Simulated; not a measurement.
# ReWSe2S2, from a guessed structure to a relaxed one, part 2 of 2

This structure for ReWSe2S2 is made up. Its elements were placed in a known structure type with a cell scaled to their sizes. What cell does the guess relax to, and how far off was it?

DFT, PBE, plane-wave PAW, files of the set soft_1, scalar-relativistic, no spin, cell and ions relaxed at zero pressure; PAW set soft_1 (the session's first sound run).

So far: Set-up; Relaxation of the guess. The relaxed cell has a = 3.191, c = 23.292 Å (conventional setting).

## (3) Electronic structure of the relaxed cell

A second self-consistent run takes a narrower smearing and the mesh shown in its input; the bands follow along the standard path of the relaxed lattice.

This step: DFT, PBE, plane-wave PAW, files of the set soft_1, scalar-relativistic, no spin, bands and density of states at the relaxed cell; PAW set soft_1.

Input file input.yaml:

```yaml
crystal:
  lattice:
    - [3.1905450941, 0.0, 0.0]
    - [-1.5952725471, 2.7630931034, 0.0]
    - [0.0, 0.0, 23.2921025539]
  atoms:
    - { symbol: Re, position: [0.3333333333, 0.6666666667, 0.4570254916] }
    - { symbol: W, position: [0.0, 0.0, 0.1451333199] }
    - { symbol: Se, position: [0.0, 0.0, 0.3813685956] }
    - { symbol: Se, position: [0.0, 0.0, 0.5325624638] }
    - { symbol: S, position: [0.3333333333, 0.6666666667, 0.2125856348] }
    - { symbol: S, position: [0.3333333333, 0.6666666667, 0.0777244942] }
kpoints:
  mp_grid: { grid: [12, 12, 2] }
  band_path:
    path:
      - [[0.0, 0.0, 0.0], [0.5, 0.0, 0.0], [0.33333333, 0.33333333, 0.0], [0.0, 0.0, 0.0], [0.0, 0.0, 0.5], [0.5, 0.0, 0.5], [0.33333333, 0.33333333, 0.5], [0.0, 0.0, 0.5]]
      - [[0.5, 0.0, 0.5], [0.5, 0.0, 0.0]]
      - [[0.33333333, 0.33333333, 0.0], [0.33333333, 0.33333333, 0.5]]
    npoints: 8
scf:
  occupations: { method: fermi_dirac, width: 0.03 }
  n_extra_bands: 10
hamiltonian:
  xc: pbe
  pseudopotentials: { kind: paw, paw: { folder: soft_1 } }
output:
  forces: true
  stress: true
  write_bands: true
  dos: { projected: true }
  write_density: true
  write_potential: true
  elf: true
  volumetric_format: npy
```

The run is started by

```bash
$ dft run input.yaml --threads 4 --pin off --max-ram 10240MiB --backend cpu --events-out ev --progress --plain --runs-dir out
```

Numbers of over 12 decimals in the logs are rounded to 6 here.

Log:

```text
[...]
Crystal: 6 atoms, lattice volume = 205.338 Å³
Basis set: ecut = 420 eV, 4037 PW (Γ), exchange–correlation on 48×48×320 points (8 copies of the dense FFT grid, shifted against one another)
Bands: 47, of which v1, the nominal top of the filled ones, is band 37 counted from 1 (36 counted from 0)
Symmetry: 6 space group operations
[...]
k-points: 38 of 288 (time reversal used)
[...]
SCF iter   1: F=—  HF=-34000.870555 eV  |F-HF|=—  |Δ(HF+E_count)|=         —  Δρ=2.98e-2  dr2=2.51e0  ethr=3.10e-3  ⟨swp⟩=12.0  Hψ=9410  notcnv=0
[...]
SCF iter  11: F=-34000.228863 eV  HF=-34000.228863 eV  |F-HF|=3.58e-8  |Δ(HF+E_count)|=   5.73e-7  Δρ=6.31e-6  dr2=8.42e-8  ethr=1.37e-10  ⟨swp⟩=23.1  Hψ=15530  notcnv=0
SCF 1 converged in 11 iterations: F = -34000.228863 eV  dr2 = 8.42e-8
[...]
NSCF: frozen V_eff on 75 k-points
WARN: The output density's exchange-correlation potential varies sharply where the density is thin. Do not read a vacuum level from v_tot or v_xc, or from such a field of the output density. On a cell that repeats whose density bears no net charge and no dipole along the vacuum's axis use v_es (v_loc + v_h of the components); under efield.dipole_correction with no amplitude use v_es + v_field, which holds any externa [...]
SCF converged after 11 iterations
Free energy (F): -34000.228863 eV
[...]
Internal energy: -34000.221046 eV  (E = F + TS)
E sigma→0 (E₀):  -34000.224955 eV
Entropy (-TS):   -0.007817 eV (-1.303 meV/atom)
Fermi energy:    5.433505 eV
[...]
--- Forces (eV/Å), atoms counted from 1 ---
  atom   1  Re    -0.00000000     0.00000000    -0.00618414
  atom   2  W      0.00000000    -0.00000000     0.00051608
  atom   3  Se     0.00000000    -0.00000000    -0.02796534
  atom   4  Se     0.00000000    -0.00000000     0.03524380
  atom   5  S     -0.00000000    -0.00000000     0.00152927
  atom   6  S     -0.00000000     0.00000000    -0.00312769
  max |Σ_I F_I| component: 1.20e-5 eV/Å
--- Stress (GPa, compression-positive) ---
       -0.079138       0.000000      -0.000000
        0.000000      -0.079138       0.000000
       -0.000000       0.000000       0.098335
  P = ⅓ Tr σ = -0.0200 GPa (-0.200 kbar)
--- Band table (eV; the first three rows and the last of 38) ---
  k-point 0: bands = [... 33 lower, 2.8131, 2.8131, 3.9770, 6.8397, 6.8397, 6.9680, 6.9680, 6.9901, ... 6 higher]
  k-point 1: bands = [... 33 lower, 2.8131, 2.8131, 3.9770, 6.8396, 6.8396, 6.9680, 6.9680, 6.9901, ... 6 higher]
  k-point 2: bands = [... 33 lower, 2.7510, 2.8543, 3.9109, 6.4789, 6.6027, 6.7315, 6.7460, 6.8798, ... 6 higher]
  k-point 37: bands = [... 33 lower, 1.6083, 3.5454, 3.9744, 5.3321, 5.7748, 5.8576, 6.8106, 7.3083, ... 6 higher]
```

Wall time 17 s (4 threads of Arm Neoverse V2, shared host); peak memory 0.96 GiB; 66 s of CPU time.

In the SCF lines HF is the Harris–Foulkes energy and dr2 the Hartree energy of the density residual, in eV; the loop may stop once dr2 is under the threshold and the program's other checks hold. Hψ counts applications of the Hamiltonian.

Numbers from this step:

| Property | Result |
| --- | --- |
| free energy | -34000.2289 eV |
| energy at zero smearing | -34000.2250 eV |
| smearing term TS | 0.007817 eV |
| Fermi energy | 5.434 eV |
| pressure | -0.01998 GPa |

From bands.tsv, the bands that come nearest the Fermi level along the path, at its corners, in eV from the Fermi level:

| point | band 33 | band 34 | band 35 | band 36 | band 37 | band 38 | band 39 | band 40 |
| --- | --- | --- | --- | --- | --- | --- | --- | --- |
| Γ | -2.71 | -2.62 | -2.62 | -1.46 | 1.41 | 1.41 | 1.53 | 1.53 |
| M | -2.80 | -2.74 | -2.38 | -1.92 | 0.45 | 0.64 | 1.37 | 1.80 |
| K | -4.20 | -3.83 | -1.89 | -1.46 | -0.10 | 0.34 | 0.42 | 1.38 |
| Γ | -2.71 | -2.62 | -2.62 | -1.46 | 1.41 | 1.41 | 1.53 | 1.53 |
| A | -2.71 | -2.62 | -2.62 | -1.46 | 1.41 | 1.41 | 1.53 | 1.53 |
| L | -2.80 | -2.74 | -2.38 | -1.92 | 0.45 | 0.64 | 1.37 | 1.80 |
| H | -4.20 | -3.83 | -1.89 | -1.46 | -0.10 | 0.34 | 0.42 | 1.38 |
| A | -2.71 | -2.62 | -2.62 | -1.46 | 1.41 | 1.41 | 1.53 | 1.53 |
| L | -2.80 | -2.74 | -2.38 | -1.92 | 0.45 | 0.64 | 1.37 | 1.80 |
| M | -2.80 | -2.74 | -2.38 | -1.92 | 0.45 | 0.64 | 1.37 | 1.80 |
| K | -4.20 | -3.83 | -1.89 | -1.46 | -0.10 | 0.34 | 0.42 | 1.38 |
| H | -4.20 | -3.83 | -1.89 | -1.46 | -0.10 | 0.34 | 0.42 | 1.38 |

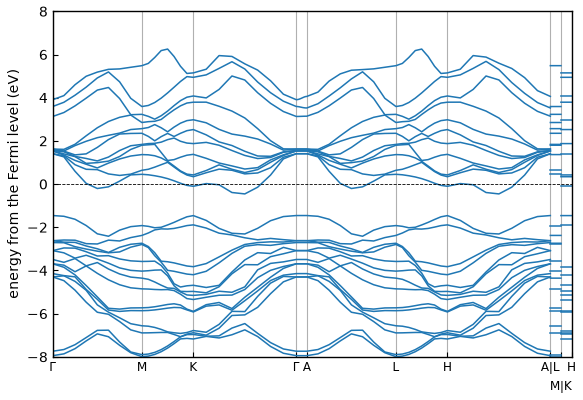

Bands along the path. 22 bands lie wholly below the window drawn.

States per cell as run, both spins, in windows of 1 eV, from dos.tsv (zero at the Fermi level):

| from | to | total |
| --- | --- | --- |
| -8 | -7 | 2.95 |
| -7 | -6 | 3.61 |
| -6 | -5 | 4.82 |
| -5 | -4 | 5.18 |
| -4 | -3 | 6.11 |
| -3 | -2 | 4.56 |
| -2 | -1 | 0.77 |
| -1 | 0 | 0.93 |
| 0 | 1 | 4.88 |
| 1 | 2 | 5.52 |
| 2 | 3 | 3.44 |

A further 44.0 states lie below the table's range.

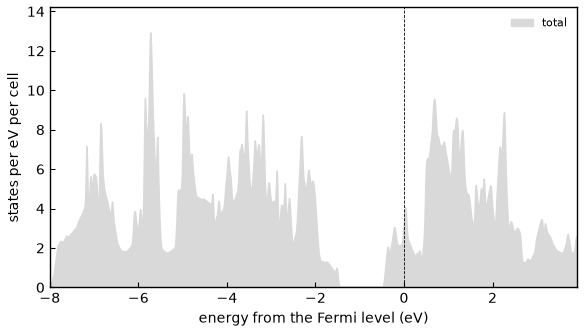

Total density of states, smoothed over about 0.04 eV.

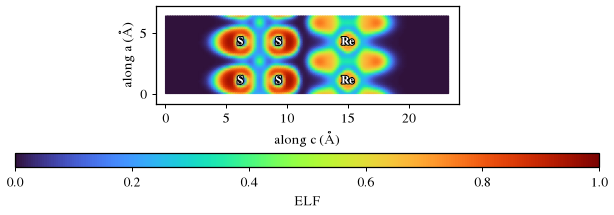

ELF in the ca plane at fractional y = 0.667, with atoms of Re and S within 0.2 Å of it. It is the smooth field of the valence electrons, not physical close to the nuclei.

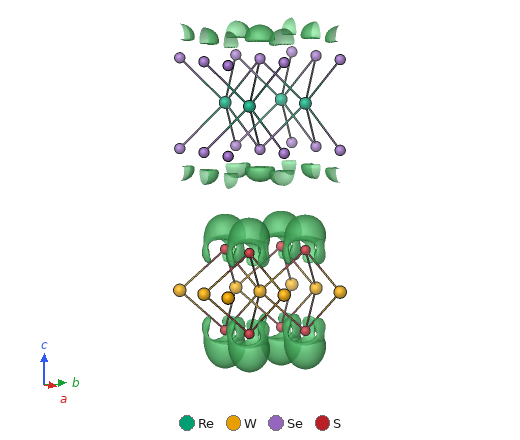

Surface of ELF = 0.85. 2×2×1 cells are drawn. Bonds to atoms that aren't drawn are left out.

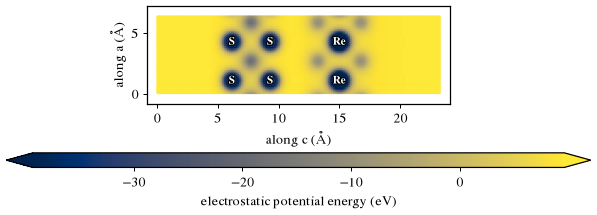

Electrostatic potential energy in the ca plane at fractional y = 0.667, with atoms of Re and S within 0.2 Å of it. With pseudopotentials it is smooth inside the atoms' cores, unlike the true potential.

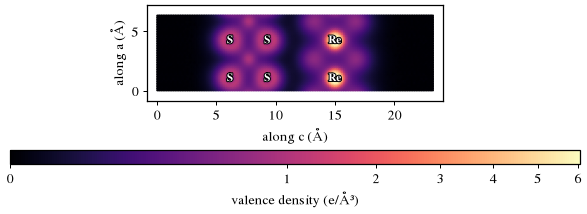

Valence density in the ca plane at fractional y = 0.667, with atoms of Re and S within 0.2 Å of it. It is the smooth field of the valence electrons, not physical close to the nuclei. The colour scale is stretched toward low values.

## (4) What came out

| Item | Value |
| --- | --- |
| space group, relaxed | P3m1 |
| conventional cell | a = 3.191, b = 3.191, c = 23.292 Å; α = 90.0°, β = 90.0°, γ = 120.0° |
| volume per atom | 34.22 Å³ (guess 38.13) |

**Reading.** ReWSe2S2 relaxes to P3m1 with a = 3.191, b = 3.191 and c = 23.292 Å. The guessed volume was 11 % too large. The space group P3m1 was held in the relaxation, so the end point is a stationary structure within it and may be a saddle against distortions or other arrangements. Bands cross the Fermi level, so it is a metal or semimetal at this level. The electron count is odd, which forces that without spin polarisation or a larger cell. On the 12×12×2 mesh with the narrower smearing (relaxed on 9×9×2) the largest force component is 0.035 eV/Å and the largest stress component is 0.098 GPa, against the relaxation's thresholds of 0.015 eV/Å and 0.05 GPa. The cutoff wasn't tested. Spin-orbit coupling is left out, which can matter for elements this heavy. No dispersion term is used, so weakly bound directions may come out too long. The runs have no spin, and magnetism wasn't tested. Nothing here tests whether the compound is stable against decomposition.

[Logs are printed without paths, hosts, clocks, repeated set-up lines and the standing remarks that a program may print on its own settings, such as how far it seeks lower states.]

[Hosts, paths, dates, database ids (printed as entryN), source tags and the programs' standing remarks are cut or masked in the printed files.]
